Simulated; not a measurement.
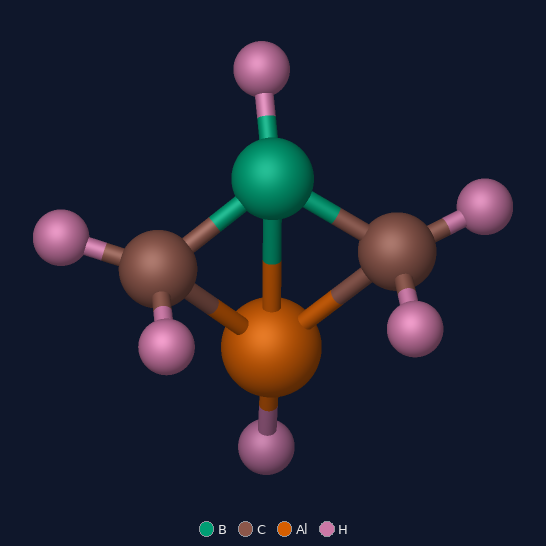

The geometry was computed by an optimisation with PBE0-D4/def2-TZVP. No frequency run is at hand to confirm it as a minimum. Level of theory: RKS PBE-D4/def2-TZVPP.

What does the calculation give?

The species is C2H6AlB.
- dispersion correction: −18.0 kJ/mol

Cost: the PBE-D4/def2-TZVPP run behind this (10 atoms in its input) took 2.4 s of wall time on 2 threads of Arm Neoverse V2. The host was shared, and the program was a development build.
